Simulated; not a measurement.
# A thicker film of CaO (001) from two thinner ones

In a field along its normal an insulating film takes a dipole p. Written as a length, p/(ε₀AE), it should grow by 1 − 1/ε for each ångström added.

How it was computed: unnamed code, plane waves with PAW datasets (the program's set soft_2), PBEsol; rocksalt films relaxed at a bulk in-plane lattice constant near the measured one, then held in weak fields of both signs with a dipole correction (A is the cell's area, E the outer field).

```tsv
run	distance between the outer atoms (Å)	p/(ε₀AE) (Å)
3 units	4.672	6.197
5 units	9.419	9.719
8 units	16.532	?
```

**Question.** What value belongs in the row marked “?”, and how far can the other rows tell?

Two rows fix a line: slope = (9.719 − 6.197) / (9.419 − 4.672) = 0.7419, intercept 2.7309. That slope means ε = 1/(1 − 0.7419) = 3.87. At 16.532 it gives 0.7419 × 16.532 + 2.7309 = 14.996 Å, beyond the rows fitted. Rounding of the rows alone allows about ±0.003 Å there; two rows can't show whether the line holds.

The run itself gives 14.992 Å: a miss of −0.004 Å, or 0.0 % of the value. The length is met to within 1 %, though ε is more sensitive than the length: the two thickest films give ε = 3.87.

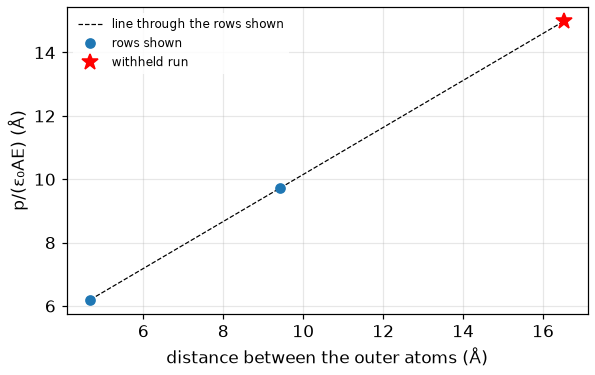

The fit and the withheld run.

Caveats: This is the electronic response alone. A unit is one step of the cut along the normal (a plane, a pair of planes or a cell), and the layers relax along it, away from their bulk spacing where the functional's lattice constant differs from the one held.

Wall times in the study that this comes from, which may hold more runs than are used here (PBEsol, CaO, k-mesh 8×8×1, cutoff 420 eV), all on 4 threads of Arm Neoverse V2, shared host:

| run | atoms | runs | wall time |
| --- | --- | --- | --- |
| relaxation of atoms | 6 | 3 | 8.1 to 9.9 s each |
| SCF | 6 | 3 | 2.9 to 3.6 s each |
| relaxation of atoms | 10 | 3 | 17 to 22 s each |
| SCF | 10 | 3 | 7 to 7.9 s each |
| relaxation of atoms | 16 | 3 | 42 s each |
| SCF and DOS | 16 | 1 | 17 s |
| SCF | 16 | 2 | 20 to 21 s each |

[Logs are printed without paths, hosts, clocks, repeated set-up lines and the standing remarks that a program may print on its own settings, such as how far it seeks lower states.]
